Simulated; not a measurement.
**Ni2I: one candidate structure**

Where does Ni2I go from the start given, cubic Laves (C15) type (Fd-3m, No. 227)?

Program: an electronic-structure code. Level of theory: DFT PBE, scalar-relativistic, plane waves, PAW. These are calculated values, not measurements.

**1. The starting structure**

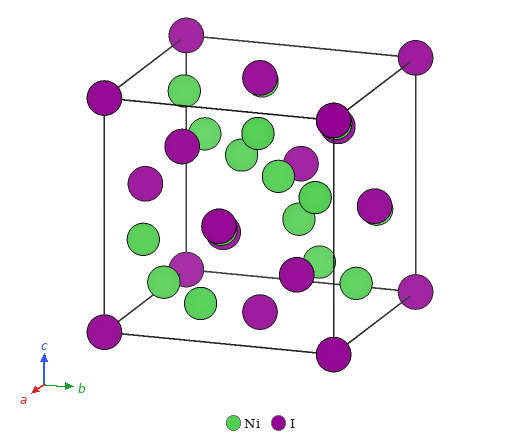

The starting structure, seen slightly off an axis (nickel green, iodine purple). Atoms on the faces are drawn again on the opposite ones. The cell drawn here is the conventional one.

As a file:

```cif
data_structure
_symmetry_space_group_name_H-M 'Fd-3m:1'
_symmetry_Int_Tables_number 227
_cell_length_a 7.9368
_cell_length_b 7.9368
_cell_length_c 7.9368
_cell_angle_alpha 90.000
_cell_angle_beta 90.000
_cell_angle_gamma 90.000
_cell_volume 499.96
loop_
_atom_site_label
_atom_site_type_symbol
_atom_site_symmetry_multiplicity
_atom_site_Wyckoff_symbol
_atom_site_fract_x
_atom_site_fract_y
_atom_site_fract_z
_atom_site_occupancy
Ni1 Ni 16 c 0.12500 0.12500 0.12500 1
I1 I 8 b 0.00000 0.00000 0.50000 1
```

**2. Probe: one point at the start**

The input, input.yaml:

```yaml
crystal:
  lattice:
    - [0.0, 3.9684091352, 3.9684091352]
    - [3.9684091352, 0.0, 3.9684091352]
    - [3.9684091352, 3.9684091352, 0.0]
  atoms:
    - { symbol: Ni, position: [0.625, 0.625, 0.625], spin: 2.0 }
    - { symbol: Ni, position: [0.125, 0.625, 0.625], spin: 2.0 }
    - { symbol: Ni, position: [0.625, 0.625, 0.125], spin: 2.0 }
    - { symbol: Ni, position: [0.625, 0.125, 0.625], spin: 2.0 }
    - { symbol: I, position: [0.0, 0.0, 0.0] }
    - { symbol: I, position: [0.25, 0.25, 0.25] }
basis:
  ecutwfc: 420
kpoints:
  mp_grid: { grid: [4, 4, 4] }
hamiltonian:
  xc: pbe
scf:
  occupations: { method: gaussian, width: 0.1 }
  lower_state_search: "off"
output:
  forces: true
  stress: true
  eigenvalues: true
  populations: true
magnetization:
  spin_polarized: true
```

Launch:

```sh
$ dft run input.yaml --threads 1 --pin off --max-ram 2560MiB --backend cpu --events-out ev --progress --plain --runs-dir out
```

The log of the run, cut to the lines that bear on the results:

```text
Warning: RAYON_NUM_THREADS=1 ignored (pool sized by the plan → 1); use --threads N
[...]
Pseudopotentials: kind: paw
Pseudopotential: Ni, paw, valence charge 18, recommended cutoff 420 eV (normal), Ni.paw
Pseudopotential: I, paw, valence charge 17, recommended cutoff 420 eV (normal), I.paw
Functional definition: PBE
[...]
Crystal: 6 atoms, lattice volume = 124.991 Å³
Basis set: ecut = 420 eV, 2421 PW (Γ), exchange–correlation on 80×80×80 points (8 copies of the dense FFT grid, shifted against one another)
Bands: 69, of which v1, the nominal top of the filled ones, is band 53 counted from 1 (52 counted from 0)
Symmetry: 48 space group operations
Space group: Fd-3m (ITA 227), of the structure as read, at distance tolerance 5.0e-5 Å
[...]
  atom   3  Ni     0.00000000    -0.00000000    -0.00000000
  atom   4  Ni     0.00000000    -0.00000000     0.00000000
  atom   5  I      0.00000000    -0.00000000    -0.00000000
  atom   6  I      0.00000000     0.00000000    -0.00000000
[...]
--- Stress (GPa, compression-positive) ---
      -10.781278      -0.000000       0.000000
       -0.000000     -10.781278       0.000000
       -0.000000      -0.000000     -10.781278
  P = ⅓ Tr σ = -10.7813 GPa (-107.813 kbar)
--- Band table (eV; the first three rows and the last of 16) ---
[...]
--- Löwdin populations: 6 sites ---
  site symbol       q [e]    m [muB]
     0     Ni     17.7473     0.7704
     1     Ni     17.7473     0.7704
     2     Ni     17.7473     0.7704
     3     Ni     17.7473     0.7704
     4      I     17.0516     0.1714
     5      I     17.0516     0.1714
  spilling = 0.008562 (of n_electrons = 106.000000)
```

It took 17 s on 1 thread of Arm Neoverse V1, shared host; peak memory 0.47 GiB.

Per atom:

```csv
atom,moment in the atom's sphere (μB),Löwdin electrons
Ni1,0.78,17.75
Ni2,0.78,17.75
Ni3,0.78,17.75
Ni4,0.78,17.75
I5,0.15,17.05
I6,0.15,17.05
```

The Löwdin counts miss 0.91 of the 106 electrons, which the atomic orbitals do not span, so they are no charges.

The probe gives pressure -10.8 GPa, largest force 0.00 eV/Å, gap on this mesh none (metal). With stress or forces this large, a rough relaxation on a coarse mesh goes ahead of the careful one.

**3. Coarse relaxation**

The input, input.yaml:

```yaml
crystal:
  lattice:
    - [0.0, 3.9684091352, 3.9684091352]
    - [3.9684091352, 0.0, 3.9684091352]
    - [3.9684091352, 3.9684091352, 0.0]
  atoms:
    - { symbol: Ni, position: [0.625, 0.625, 0.625], spin: 0.86 }
    - { symbol: Ni, position: [0.125, 0.625, 0.625], spin: 0.86 }
    - { symbol: Ni, position: [0.625, 0.625, 0.125], spin: 0.86 }
    - { symbol: Ni, position: [0.625, 0.125, 0.625], spin: 0.86 }
    - { symbol: I, position: [0.0, 0.0, 0.0], spin: 0.16 }
    - { symbol: I, position: [0.25, 0.25, 0.25], spin: 0.16 }
basis:
  ecutwfc: 420
kpoints:
  mp_grid: { grid: [4, 4, 4] }
hamiltonian:
  xc: pbe
scf:
  occupations: { method: gaussian, width: 0.1 }
  lower_state_search: "off"
output:
  forces: true
  stress: true
  eigenvalues: true
  populations: true
magnetization:
  spin_polarized: true
relax:
  adjacent_minimum: "off"
  f_tol: 0.04
  max_steps: 70
  cell: { stress_tol: 0.4 }
```

Launch:

```sh
$ dft run input.yaml --threads 1 --pin off --max-ram 2560MiB --backend cpu --events-out ev --progress --plain --runs-dir out
```

The log of the run:

```text
Warning: RAYON_NUM_THREADS=1 ignored (pool sized by the plan → 1); use --threads N
Engine: dft, aarch64-unknown-linux-gnu
[... 4 set-up lines as earlier in the session ...]
  parameter kappa = 0.804
  parameter beta = 0.06672455060314922
  exchange = pbe_x(kappa = kappa, mu = beta*pi^2/3)
  correlation = pbe_c(beta = beta)
Crystal: 6 atoms, lattice volume = 124.991 Å³
Basis set: ecut = 420 eV, 2421 PW (Γ), exchange–correlation on 80×80×80 points (8 copies of the dense FFT grid, shifted against one another)
Bands: 66, of which v1, the nominal top of the filled ones, is band 53 counted from 1 (52 counted from 0)
[... 2 set-up lines as earlier in the session ...]
Magnetic group: BNS 227.128 (UNI 1630), of the structure as read, at distance tolerance 5.0e-5 Å
k-points: 8 of 64
Non-local potential: Ni, projectors of the file, l = 0: 3, l = 1: 2, l = 2: 3, l = 3: 1
Non-local potential: I, projectors of the file, l = 0: 2, l = 1: 2, l = 2: 2, l = 3: 2
PAW form: soft (Blöchl's): semilocal exchange-correlation on the pseudo side does not see the compensation charge
PAW one-centre angular grid: Ni, 590 points (default); XC on 64 Gauss nodes
PAW one-centre angular grid: I, 590 points (default); XC on 64 Gauss nodes
Initial density: superposition of atomic densities (chi_scale 0.1, normalization cell, long waves kept (reshape's long-wave potential 0.01 eV rms))
Starting moments: Σ|m| = 3.76 μB on 6 of 6 sites
Initial wavefunctions: pseudopotential atomic-orbital guess
Functional: x = pbe(κ = 0.804, μ = 0.2195149727645171), c = pbe(β = 0.06672455060314922)
SCF iter   1: F=—  HF=-38411.753581 eV  |F-HF|=—  |Δ(HF+E_count)|=         —  Δρ=2.55e-1 (↑1.30e-1 ↓2.55e-1)  dr2=1.95e2  dr2_m=5.01e0  M=0.118 μB ∫|m|=0.263 μB  β_m=0.30  ethr=3.10e-3  ⟨swp⟩=6.2  Hψ=3652  notcnv=0  defer=12
preconditioner: auto → Resta (q_TF=auto, 2.654 Å⁻¹)  ε∞=7.2  [insulator: Δε(μ)=0.097 eV  Ē_g=9.769 eV  σ=0.100 eV  W_gap=0.51  n_scr=50 (ndim 8)  ℏωp=24.4 eV  f_vac=0.000  D(μ)=2.66/eV (n_scr^D=14)  ε∞_Penn≈7.2]
spin=Collinear: Resta preconditioning applied to the charge; magnetization (m = ρ↑ − ρ↓) channel mixes plain (no charge-response kernel on spin).
SCF iter   2: F=—  HF=-38383.237245 eV  |F-HF|=—  |Δ(HF+E_count)|=    2.85e1  Δρ=5.29e-2 (↑5.29e-2 ↓4.10e-2)  dr2=9.34e0  dr2_m=1.19e-1  M=1.780 μB ∫|m|=1.960 μB  β_m=0.30  ethr=3.10e-3  ⟨swp⟩=4.0  Hψ=2735  notcnv=0  defer=75
preconditioner: auto → Kerker (q_TF=auto, 2.654 Å⁻¹)  [metal: Δε(μ)=0.056 eV  Ē_g=6.895 eV  σ=0.100 eV  W_gap=0.29  n_scr=50 (ndim 8)  ℏωp=24.4 eV  f_vac=0.000  D(μ)=8.32/eV (n_scr^D=88)]
spin=Collinear: Kerker preconditioning applied to the charge; magnetization (m = ρ↑ − ρ↓) channel mixes plain (no charge-response kernel on spin).
SCF iter   3: F=—  HF=-38380.743813 eV  |F-HF|=—  |Δ(HF+E_count)|=    2.49e0  Δρ=4.90e-2 (↑2.13e-2 ↓4.90e-2)  dr2=1.40e1  dr2_m=4.33e-1  M=1.197 μB ∫|m|=1.319 μB  β_m=0.30  ethr=3.10e-3  ⟨swp⟩=3.0  Hψ=2197  notcnv=0  defer=52
SCF iter   4: F=—  HF=-38381.674195 eV  |F-HF|=—  |Δ(HF+E_count)|=   9.30e-1  Δρ=1.56e-1 (↑3.59e-2 ↓1.56e-1)  dr2=3.81e1  dr2_m=4.76e0  M=5.154 μB ∫|m|=5.161 μB  β_m=1.00  ethr=3.10e-3  ⟨swp⟩=4.0  Hψ=1955  notcnv=0  defer=69
SCF iter   5: F=—  HF=-38377.816092 eV  |F-HF|=—  |Δ(HF+E_count)|=    3.86e0  Δρ=5.27e-2 (↑3.17e-2 ↓5.27e-2)  dr2=5.64e-1  dr2_m=2.01e0  M=2.970 μB ∫|m|=3.124 μB  β_m=0.30  ethr=3.10e-3  ⟨swp⟩=3.3  Hψ=2066  notcnv=0  defer=51
SCF iter   6: F=—  HF=-38378.351716 eV  |F-HF|=—  |Δ(HF+E_count)|=   5.36e-1  Δρ=2.74e-2 (↑2.49e-2 ↓2.74e-2)  dr2=1.95e-1  dr2_m=7.70e-1  M=3.163 μB ∫|m|=3.328 μB  β_m=0.30  ethr=5.32e-4  ⟨swp⟩=2.5  Hψ=1827  notcnv=0  defer=54
SCF iter   7: F=—  HF=-38378.613347 eV  |F-HF|=—  |Δ(HF+E_count)|=   2.62e-1  Δρ=3.31e-2 (↑1.01e-2 ↓3.31e-2)  dr2=6.15e-1  dr2_m=5.11e-1  M=2.942 μB ∫|m|=3.161 μB  β_m=0.30  ethr=1.84e-4  ⟨swp⟩=2.0  Hψ=1969  notcnv=0  defer=54
SCF iter   8: F=—  HF=-38378.731977 eV  |F-HF|=—  |Δ(HF+E_count)|=   1.19e-1  Δρ=9.86e-3 (↑9.86e-3 ↓4.36e-3)  dr2=2.02e-1  dr2_m=2.38e-2  M=3.538 μB ∫|m|=3.692 μB  β_m=0.30  ethr=1.84e-4  ⟨swp⟩=2.6  Hψ=1517  notcnv=0  defer=54
SCF iter   9: F=—  HF=-38378.782738 eV  |F-HF|=—  |Δ(HF+E_count)|=   5.08e-2  Δρ=9.00e-3 (↑5.18e-3 ↓9.00e-3)  dr2=1.29e-2  dr2_m=5.64e-2  M=3.294 μB ∫|m|=3.497 μB  β_m=0.30  ethr=1.84e-4  ⟨swp⟩=1.3  Hψ=1238  notcnv=0  defer=48
SCF iter  10: F=—  HF=-38378.821950 eV  |F-HF|=—  |Δ(HF+E_count)|=   3.92e-2  Δρ=7.95e-3 (↑3.18e-3 ↓7.95e-3)  dr2=2.51e-2  dr2_m=3.43e-2  M=3.252 μB ∫|m|=3.478 μB  β_m=0.30  ethr=1.22e-5  ⟨swp⟩=1.6  Hψ=1060  notcnv=0  defer=48
Mixer restart at iter 10: flushing history
spin-set hold released at iteration 10 (site moments contracting): the magnetisation degrees of freedom join the quasi-Newton model from the next iteration; the mixer history was flushed
SCF iter  11: F=—  HF=-38378.840933 eV  |F-HF|=—  |Δ(HF+E_count)|=   1.90e-2  Δρ=3.25e-3 (↑2.50e-3 ↓3.25e-3)  dr2=5.43e-4  dr2_m=8.89e-3  M=3.323 μB ∫|m|=3.552 μB  β_m=0.42  ethr=1.22e-5  ⟨swp⟩=2.2  Hψ=1400  notcnv=0  defer=48
SCF iter  12: F=—  HF=-38378.857108 eV  |F-HF|=—  |Δ(HF+E_count)|=   1.62e-2  Δρ=4.71e-3 (↑1.12e-3 ↓4.71e-3)  dr2=1.95e-2  dr2_m=7.03e-3  M=3.251 μB ∫|m|=3.510 μB  β_m=0.42  ethr=5.12e-7  ⟨swp⟩=2.3  Hψ=1907  notcnv=0  defer=48
SCF iter  13: F=—  HF=-38378.864642 eV  |F-HF|=—  |Δ(HF+E_count)|=   7.53e-3  Δρ=2.59e-3 (↑6.55e-4 ↓2.59e-3)  dr2=2.81e-3  dr2_m=2.80e-3  M=3.335 μB ∫|m|=3.608 μB  β_m=0.71  ethr=5.12e-7  ⟨swp⟩=2.6  Hψ=1948  notcnv=0  defer=48
SCF iter  14: F=—  HF=-38378.865854 eV  |F-HF|=—  |Δ(HF+E_count)|=   1.21e-3  Δρ=9.70e-4 (↑1.07e-4 ↓9.70e-4)  dr2=8.16e-4  dr2_m=2.68e-4  M=3.331 μB ∫|m|=3.618 μB  β_m=0.72  ethr=5.12e-7  ⟨swp⟩=2.0  Hψ=1634  notcnv=0  defer=48
SCF iter  15: F=—  HF=-38378.865914 eV  |F-HF|=—  |Δ(HF+E_count)|=   6.05e-5  Δρ=2.17e-4 (↑4.62e-5 ↓2.17e-4)  dr2=4.11e-5  dr2_m=1.04e-5  M=3.315 μB ∫|m|=3.610 μB  β_m=0.86  ethr=5.12e-7  ⟨swp⟩=2.0  Hψ=1285  notcnv=0  defer=48
SCF iter  16: F=—  HF=-38378.865913 eV  |F-HF|=—  |Δ(HF+E_count)|=   9.41e-7  Δρ=1.74e-4 (↑3.10e-5 ↓1.74e-4)  dr2=2.97e-5  dr2_m=7.11e-6  M=3.314 μB ∫|m|=3.608 μB  β_m=0.87  ethr=3.88e-8  ⟨swp⟩=1.0  Hψ=1008  notcnv=0  defer=48
SCF iter  17: F=—  HF=-38378.865911 eV  |F-HF|=—  |Δ(HF+E_count)|=   1.69e-6  Δρ=3.59e-5 (↑1.75e-5 ↓3.59e-5)  dr2=1.91e-6  dr2_m=2.04e-7  M=3.316 μB ∫|m|=3.610 μB  β_m=0.93  ethr=2.80e-8  ⟨swp⟩=2.0  Hψ=1273  notcnv=0  defer=48
SCF iter  18: F=—  HF=-38378.865912 eV  |F-HF|=—  |Δ(HF+E_count)|=   1.33e-7  Δρ=1.92e-5 (↑1.20e-5 ↓1.92e-5)  dr2=7.07e-7  dr2_m=2.74e-8  M=3.316 μB ∫|m|=3.609 μB  β_m=0.82  ethr=1.80e-9  ⟨swp⟩=1.0  Hψ=1008  notcnv=0  defer=48
SCF iter  19: F=-38378.865912 eV  HF=-38378.865912 eV  |F-HF|=7.28e-9  |Δ(HF+E_count)|=   7.95e-8  Δρ=3.52e-6 (↑7.11e-7 ↓3.52e-6)  dr2=9.88e-9  dr2_m=2.87e-9  M=3.315 μB ∫|m|=3.609 μB  ethr=9.43e-11  ⟨swp⟩=12.3  Hψ=5586  notcnv=0
SCF 1 converged in 19 iterations: F = -38378.865912 eV  dr2 = 9.88e-9
relax step   1: F+E_penalty+E_count = -38378.86591150 eV  Δ(F+E_penalty+E_count) = +0.000e0 eV  max|allowed force component| = 6.939e-18 eV/Å  Δτ_max = 0.0000 Å  P = -10.781 GPa  Ω = 124.991 Å³  (19 SCF iters, dr2 threshold 1.00e-7 eV, accepted)
[... 19 lines left out ...]
relax step   2: F+E_penalty+E_count = -38379.83411919 eV  Δ(F+E_penalty+E_count) = -9.682e-1 eV  max|allowed force component| = 4.009e-17 eV/Å  Δτ_max = 0.0000 Å  P = -6.102 GPa  Ω = 107.588 Å³  energy of the carried Pulay correction = +4.110e-3 eV  (11 SCF iters, dr2 threshold 6.00e-7 eV, accepted)
[... 19 lines left out ...]
relax step   3: F+E_penalty+E_count = -38379.94434313 eV  Δ(F+E_penalty+E_count) = -1.102e-1 eV  max|allowed force component| = 2.217e-17 eV/Å  Δτ_max = 0.0000 Å  P = +6.072 GPa  Ω = 91.880 Å³  energy of the carried Pulay correction = +8.388e-3 eV  (11 SCF iters, dr2 threshold 6.00e-7 eV, accepted)
[... 17 lines left out ...]
relax step   4: F+E_penalty+E_count = -38380.03918659 eV  Δ(F+E_penalty+E_count) = -9.484e-2 eV  max|allowed force component| = 1.311e-17 eV/Å  Δτ_max = 0.0000 Å  P = -1.127 GPa  Ω = 99.097 Å³  energy of the carried Pulay correction = +6.348e-3 eV  (11 SCF iters, dr2 threshold 6.00e-7 eV, accepted)
[... 15 lines left out ...]
relax step   5: F+E_penalty+E_count = -38380.04464490 eV  Δ(F+E_penalty+E_count) = -5.458e-3 eV  max|allowed force component| = 1.079e-17 eV/Å  Δτ_max = 0.0000 Å  P = -0.030 GPa  Ω = 97.712 Å³  energy of the carried Pulay correction = +6.729e-3 eV  (9 SCF iters, dr2 threshold 6.00e-7 eV, accepted)
[... 14 lines left out ...]
relax step   6: F+E_penalty+E_count = -38380.03630308 eV  Δ(F+E_penalty+E_count) = +8.342e-3 eV  max|allowed force component| = 1.927e-17 eV/Å  Δτ_max = 0.0000 Å  P = -0.040 GPa  Ω = 97.712 Å³  stress off target by 4.03e-2 GPa  SCF on the basis re-selected at this cell (its energy is not comparable with the rows above)  (8 SCF iters)
basis re-selected at this cell: Δ(F+E_penalty+E_count) = +8.342e-3 eV, ΔP = -0.010 GPa vs the last step (what re-selecting the basis moved, of the pressure what is left beyond the Pulay correction that the steps carried, after the strain that the cell walked since its last selection, with what the two solves' SCF thresholds leave and, on support functions, any second-order correction that the steps lacked; it is no measure of the basis error at this ecutwfc). The dense FFT grid was sized anew with the basis: this SCF ran on 36×36×36 points, the steps before it on 40×40×40, so part of this shift can come from that change (see relax.cell in the input reference). This SCF's stress stands 4.03e-2 GPa from its target on what of the cell is left free (relax.cell.stress_tol is 4.00e-1 GPa) and its largest allowed force component is 1.93e-17 eV/Å (relax.f_tol is 4.00e-2 eV/Å): within both
SCF converged after 8 iterations
Magnetization: 1.9627 μB (53.9813 up, 52.0187 down)
Absolute magnetization: 2.3094 μB (∫|ρ↑−ρ↓|, with the PAW one-centre terms)
Spin contamination: 0.0371 ħ² per cell (⟨S²⟩ above its minimum at these occupations)
Per-site moments (μB) at R_I (Å): [(0.5017127958558473, 1.0663044509524153), (0.5017127958558464, 1.0663044509524153), (0.5017127958558464, 1.0663044509524153), (0.5017127958558477, 1.0663044509524153), (0.051590340564428315, 1.2503528003792697), (0.05159034056442772, 1.2503528003792697)]
Free energy (F): -38380.036303 eV
Harris-Foulkes:  -38380.036303 eV  (|F-HF|=1.31e-9)
Internal energy: -38380.004879 eV  (E = F + TS)
E sigma→0 (E₀):  -38380.020591 eV
Entropy (-TS):   -0.031424 eV (-5.237 meV/atom)
Fermi energy:    15.443207 eV
--- Per-component energies (eV) ---
  E_band       = -1810.285226
  E_kinetic    = 1513.654684
  E_local      = -18649.486189  (includes V_loc(G=0)·N_el)
  E_nonlocal   = 2387.872822
  E_hartree    = 8300.525004
  E_xc         = -592.329116
  E_vxc        = -690.494875  (∫ρ·V_xc dr)
  E_paw        = -16172.327168  (= ΣΔE_a)
  E_vpaw       = -2972.889447  (= ΣTr[D̂ρ^β])
  E_aug_tail   = 0.001674  (compensation charges beyond the density's cutoff)
  E_ewald      = -15167.916592
  E_smearing   = -0.031424  (= −TS)
  E_closure    = -0.000000  (closes the sum)
  Σ components = -38380.036303   (vs F -38380.036303, Δ=0.00e0)
--- Forces (eV/Å), atoms counted from 1 ---
  atom   1  Ni     0.00000000    -0.00000000     0.00000000
  atom   2  Ni     0.00000000    -0.00000000    -0.00000000
  atom   3  Ni     0.00000000    -0.00000000     0.00000000
  atom   4  Ni     0.00000000    -0.00000000     0.00000000
  atom   5  I     -0.00000000    -0.00000000    -0.00000000
  atom   6  I      0.00000000     0.00000000    -0.00000000
  max |Σ_I F_I| component: 1.85e-17 eV/Å
--- Stress (GPa, compression-positive) ---
       -0.040303      -0.000000      -0.000000
       -0.000000      -0.040303      -0.000000
       -0.000000      -0.000000      -0.040303
  P = ⅓ Tr σ = -0.0403 GPa (-0.403 kbar)
--- Band table (eV; the first three rows and the last of 16) ---
  k-point 0 ↑: bands = ["-87.4953", "-87.4819", "-87.4819", "-87.4819", "-48.0537", "-47.9604", "-47.9604", "-47.9604", "-47.8758", "-47.8758", "-47.8593", "-47.8593", "-47.8593", "-47.8343", "-47.8343", "-47.8343", "-31.5737", "-31.5737", "-31.5737", "-31.5661", "-31.5661", "-31.5555", "-31.5555", "-31.5546", "-31.5546", "-31.5546", "-0.7567", "2.5860", "9.1715", "9.1715", "9.1715", "10.6568", "11.1960", "11.1960", "11.1960", "12.3341", "12.3341", "12.3341", "13.0349", "13.0349", "13.9719", "14.5091", "14.5091", "14.5091", "14.5267", "14.5267", "14.5267", "14.5841", "14.5841", "14.8391", "14.8391", "14.8391", "15.1449", "15.1449", "15.1449", "16.3849", "17.0983", "17.0983", "19.8579", "19.8579", "19.8579", "22.0684", "22.0684", "22.0684", "27.2253", "27.2253"]
[... 3 lines left out ...]
--- Relaxed structure (5 steps of the walk, 5 accepted, 1 SCFs on fresh bases) ---
  F+E_penalty+E_count = -38380.03630308 eV   max|allowed force component| = 1.927e-17 eV/Å   (the final SCF, on the basis selected at the relaxed cell)
  cell:  # Å, volume = 97.7118 Å³
    - [-2.3359096601771615e-33, 3.6557144634077643, 3.655714463407764]
    - [3.6557144634077643, -2.5962512372897413e-33, 3.655714463407764]
    - [3.6557144634077643, 3.6557144634077643, 4.132028257926269e-34]
  atoms:
    - { symbol: Ni, position: [0.625, 0.625, 0.625] }
    - { symbol: Ni, position: [0.12499999999999989, 0.625, 0.625] }
    - { symbol: Ni, position: [0.625, 0.625, 0.12499999999999989] }
    - { symbol: Ni, position: [0.625, 0.12499999999999989, 0.625] }
    - { symbol: I, position: [6.122051167088247e-34, -5.918151307132926e-34, -2.8586002060471577e-34] }
    - { symbol: I, position: [0.25, 0.25, 0.25] }
--- Löwdin populations: 6 sites ---
  site symbol       q [e]    m [muB]
     0     Ni     17.8045     0.4818
     1     Ni     17.8045     0.4818
     2     Ni     17.8045     0.4818
     3     Ni     17.8045     0.4818
     4      I     16.8180     0.0748
     5      I     16.8180     0.0748
  spilling = 0.010809 (of n_electrons = 106.000000)
```

Run time: 79 s. Hardware: 1 thread of Arm Neoverse V1, shared host; peak memory 0.48 GiB.

The steps of the relaxation:

| step | E - E(step 1) (eV/cell) | largest force component (eV/Å) | pressure (GPa) | volume (Å³) |
| --- | --- | --- | --- | --- |
| 1 | 0.0000 | 0.0000 | -10.78 | 124.99 |
| 2 | -0.9682 | 0.0000 | -6.10 | 107.59 |
| 3 | -1.0784 | 0.0000 | 6.07 | 91.88 |
| 4 | -1.1733 | 0.0000 | -1.13 | 99.10 |
| 5 | -1.1787 | 0.0000 | -0.03 | 97.71 |
| 6 | -1.1704 | 0.0000 | -0.04 | 97.71 |

Step 1 is the start. Step 6 repeats the geometry before it on a plane-wave basis chosen anew for that cell, so its energy need not be comparable with the rows above.

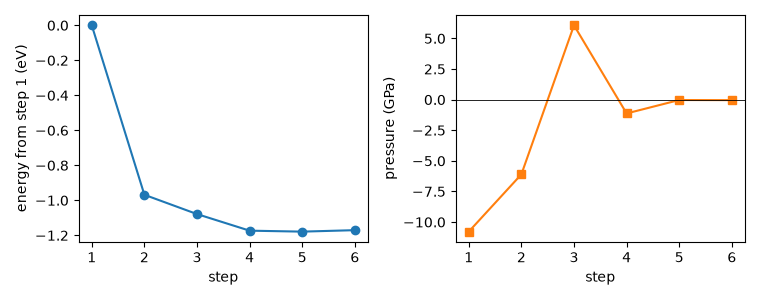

Energy and pressure along the relaxation.

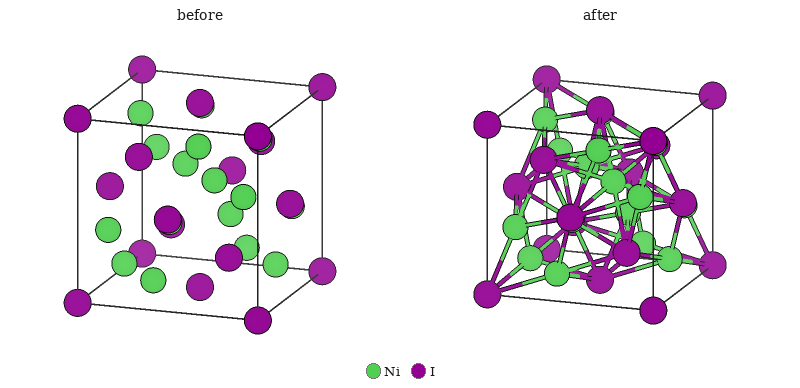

The structure before (left) and after (right) the relaxation, drawn at the same scale.

Lengths and angles in the start's conventional setting:

|  | before | after | change |
| --- | --- | --- | --- |
| a (Å) | 7.937 | 7.311 | -7.9 % |
| b (Å) | 7.937 | 7.311 | -7.9 % |
| c (Å) | 7.937 | 7.311 | -7.9 % |
| volume (Å³/atom) | 20.83 | 16.29 | -21.8 % |
| shortest distance (Å) | 2.806 | 2.585 | -7.9 % |
| space group (0.01 Å) | Fd-3m | Fd-3m | same |

The run keeps the 48 symmetry operations of the start, so it could not have lowered the symmetry.

By site:

```csv
atom,moment in the atom's sphere (μB),Löwdin electrons
Ni1,0.50,17.80
Ni2,0.50,17.80
Ni3,0.50,17.80
Ni4,0.50,17.80
I5,0.05,16.82
I6,0.05,16.82
```

The Löwdin counts miss 1.15 of the 106 electrons, which the atomic orbitals do not span, so they are no charges.

(Continued in part 2 of 3.)
